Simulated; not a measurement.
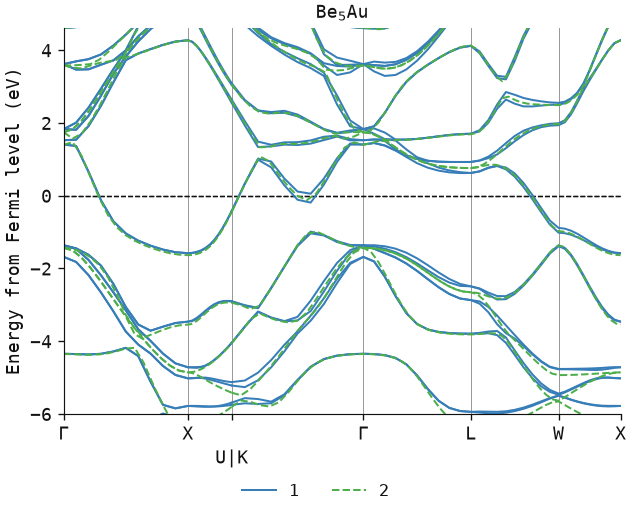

Band structures of Be$_{5}$Au, space group F-43m, 6 atoms in the cell, by two methods on the same cell. Each is counted from its own Fermi level.

### Which curve is which? The methods: PBE, PBE+SOC.

1 is PBE+SOC; 2 is PBE. PBE+SOC gives a metal and PBE gives a metal. Spin-orbit coupling splits levels that are degenerate without it.

Settings. PBE+SOC: DFT PBE, spin-orbit coupling, plane waves, PAW, 10×10×10 k mesh, 420 eV cutoff. PBE: DFT PBE, scalar-relativistic, plane waves, PAW, no spin polarisation, 10×10×10 k mesh, 420 eV cutoff.

Cost: of two timed runs behind this, the shorter took 1.7 min of wall time and the longer 4.2 min, on one thread of Intel Xeon at 2.5 GHz (Skylake/Cascade Lake). Shared hosts; development build.
